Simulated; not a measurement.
**C2H3O: rigid torsion scan**

The task is a rigid torsion scan, for C2H3O.

Program: an electronic-structure code, driven from Python. Level of theory: PBE0/cc-pVDZ. These are calculated values, not measurements.

## (1) The structure

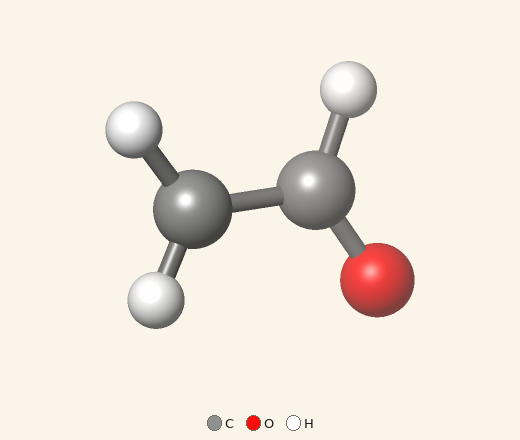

The starting structure, viewed from a chosen angle; carbon grey, oxygen red, hydrogen white.

No structure file is read: the coordinates are typed or built in the script.

## (2) The script

c2h3o.py

```python
"""Rigid torsion scan of C2H3O."""

import warnings

import dft as az
from ase import Atoms

warnings.simplefilter("ignore", az.DeckWarning)

atoms = Atoms(["C", "C", "O", "H", "H", "H"], positions=[
    (-0.4696, 0.1969, -0.4712),
    (0.4967, -0.2364, 0.4518),
    (0.2167, -1.093, 1.2694),
    (-1.4334, -0.1777, -0.428),
    (-0.2613, 0.9959, -1.2214),
    (1.4929, 0.2503, 0.3532),
])

# start the scan from a relaxed geometry
first = (
    az.Crystal.molecule_from_ase(atoms).calculation()
    .basis(gaussian="cc-pVDZ")
    .functional("pbe0")
    .spin("collinear", total=1)
    .relax(force_tolerance=0.02, max_steps=80)
)
atoms.positions = first.run(threads=1, pin="off").report["positions_ang"]

start = atoms.get_dihedral(3, 0, 1, 2)
energies = {}
for turn in range(0, 360, 30):
    turned = atoms.copy()
    turned.set_dihedral(3, 0, 1, 2, start + turn, indices=[1, 2, 5])
    setup = (
        az.Crystal.molecule_from_ase(turned).calculation()
        .basis(gaussian="cc-pVDZ")
        .functional("pbe0")
        .spin("collinear", total=1)
    )
    energies[round((start + turn) % 360)] = setup.run(threads=1, pin="off").report["free_energy_ev"]
floor = min(energies.values())
print("dihedral H3-C0-C1-O2 (deg)   E - E(min) (kcal/mol)")
for angle, e in sorted(energies.items()):
    print(f"{angle:8d} {23.060548 * (e - floor):14.3f}  " + "#" * int(30 * (e - floor) / max(max(energies.values()) - floor, 1e-9)))
```

## (3) What the engine is handed

The engine receives this input (first run):

```yaml
crystal:
  periodic: [false, false, false]
  atoms:
    - { symbol: C, position_ang: [-0.4696, 0.1969, -0.4712] }
    - { symbol: C, position_ang: [0.4967, -0.2364, 0.4518] }
    - { symbol: O, position_ang: [0.2167, -1.093, 1.2694] }
    - { symbol: H, position_ang: [-1.4334, -0.1777, -0.428] }
    - { symbol: H, position_ang: [-0.2613, 0.9959, -1.2214] }
    - { symbol: H, position_ang: [1.4929, 0.2503, 0.3532] }
basis:
  gaussian:
    orbitals: cc-pVDZ
hamiltonian:
  xc: pbe0
magnetization:
  spin_polarized: true
  initial_magnetization: 1.0
relax:
  f_tol: 0.02
  max_steps: 80
```

## (4) Running it

Started as:

```bash
$ python c2h3o.py
```

Log:

```text
dihedral H3-C0-C1-O2 (deg)   E - E(min) (kcal/mol)
      30          3.527  #######
      60         10.725  ######################
      90         14.405  ##############################
     120         10.718  ######################
     150          3.603  #######
     180          0.140
     210          3.603  #######
     240         10.718  ######################
     270         14.405  #############################
     300         10.725  ######################
     330          3.528  #######
     360          0.000
```

Run time: 41 s. Hardware: 1 thread of Arm Neoverse V1, shared host; peak memory 0.2 GiB.

## (5) Path of the relaxation of run 0

Step by step:

```
step  E - E(step 1) (eV)  largest force component (eV/Å)
   1              0.0000                          2.2284
   2             -0.1091                          0.6001
   3             -0.0751                          0.9895
   4             -0.1242                          0.1934
   5             -0.1258                          0.0293
   6             -0.1259                          0.0024
```

Step 1 is the start. Step 3 was tried and not accepted.

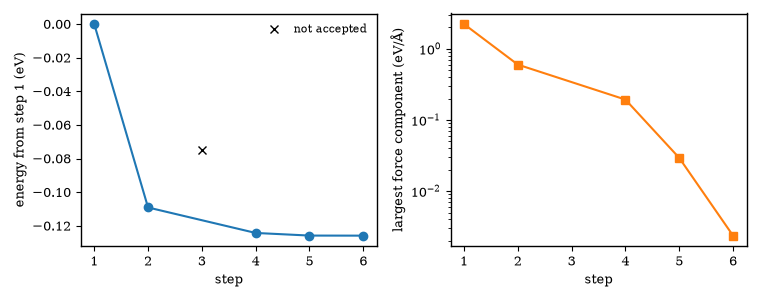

Energy and largest force along the relaxation.

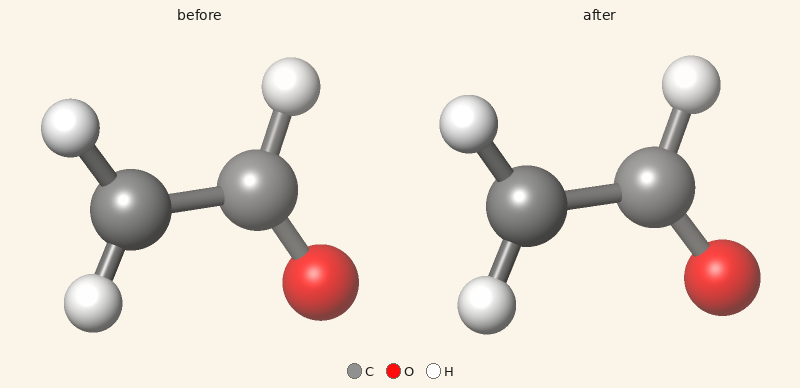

The structure before (left) and after (right) the relaxation, drawn at the same scale.

Before: Bond lengths: C1–C2 1.405 Å, C2–O3 1.217 Å, C1–H4 1.035 Å, C1–H5 1.116 Å, C2–H6 1.113 Å. Angles: C1–C2–O3 120.0°, C1–C2–H6 115.0°, O3–C2–H6 125.0°, C2–C1–H4 120.1°, C2–C1–H5 122.3°, H4–C1–H5 117.5°.

After: Bond lengths: C1–C2 1.426 Å, C2–O3 1.231 Å, C1–H4 1.093 Å, C1–H5 1.093 Å, C2–H6 1.116 Å. Angles: C1–C2–O3 123.0°, C1–C2–H6 116.4°, O3–C2–H6 120.6°, C2–C1–H4 118.8°, C2–C1–H5 121.4°, H4–C1–H5 119.8°.

Run 0 is this relaxation; the runs after it count from 1.

## (6) What each run gave

From the records of these 12 runs:

```tsv
run	turn (°)	energy from run 1 (eV)	<S²>	SCF cycles	CPU time (s)
1	0	0.0000	0.77	23	2.1
2	30	0.1530	0.77	27	2.2
3	60	0.4651	0.76	21	2
4	90	0.6247	0.75	21	2
5	120	0.4648	0.76	21	1.9
6	150	0.1562	0.77	27	2.2
7	180	0.0061	0.77	23	2
8	210	0.1562	0.77	27	2.2
9	240	0.4648	0.76	21	2
10	270	0.6247	0.75	19	1.9
11	300	0.4651	0.76	21	2
12	330	0.1530	0.77	27	2.3
```

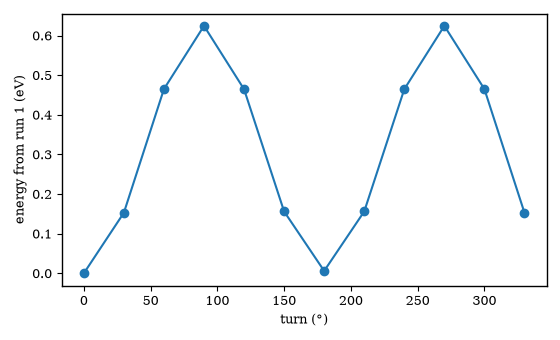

Energy against turn; lines join the points.

## (7) Results

```
              quantity     value
         runs compared        12
       range of energy  0.625 eV
lowest point, turn (°)         0
```

The lowest point lies at a turn of 0°, the highest 0.625 eV (60.3 kJ/mol) above it at 90°. The grid can miss the true lowest and highest points, and the rest of the molecule is held rigid. Run 0: After 4 moves the largest shift is 0.061 Å, of atom 4 (H). The scan is rigid and the energies are electronic, in a modest basis. With rigid groups the curve can differ much from the relaxed path, the start wasn't checked as a minimum of this torsion, and equivalent turns needn't return to the same energy. The species is open-shell (spin multiplicity 2).
